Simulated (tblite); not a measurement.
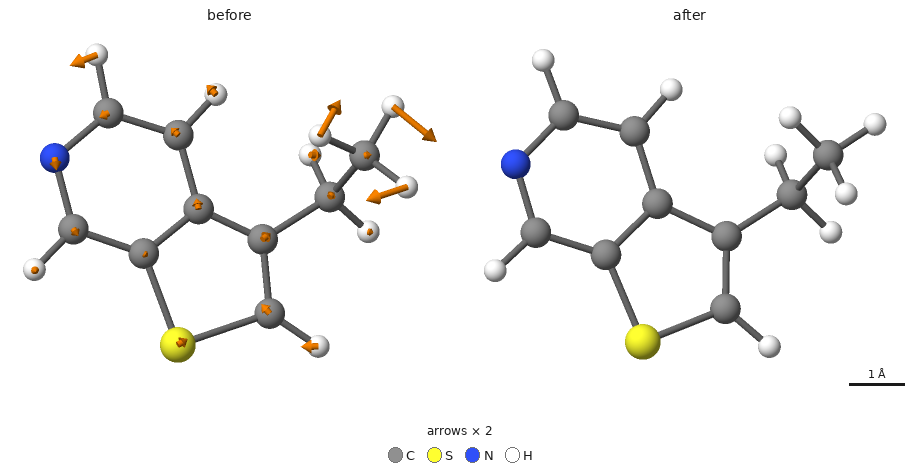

The structure of C9H9NS before (left) and after (right) a relaxation, at one scale. The orange arrows give the displacements, magnified 2 times.

The picture is a ball-and-stick view, seen face on.

These are results of GFN2-xTB geometry optimisation, gas phase in tblite, not measurements. 

Question: Summarise the run.

Answer: The largest move after the best rigid fit is that of an H atom, 0.52 Å. By element the largest moves are H 0.52 Å, N 0.12 Å, C 0.12 Å, S 0.11 Å. Among the contacts that change: C–S 1.880 → 1.732 Å, C–C 1.324 → 1.433 Å, C–S 1.796 → 1.738 Å, C–C 1.366 → 1.410 Å. Bond angles that change, for instance: C–C–S 105.0° → 114.7°, S–C–H 127.4° → 118.1°, C–C–C 118.4° → 111.4°. Groups turn about C–C by about 25°. After 59 geometry steps the energy has fallen by 23.7 kcal/mol.

Time and hardware: the GFN2-xTB geometry optimisation behind this (20 atoms in its input) took 0.44 s of wall time on 2 threads of Intel Xeon 6975P-C, with a peak memory of 0.18 GiB. The host was shared, so the time is rough.
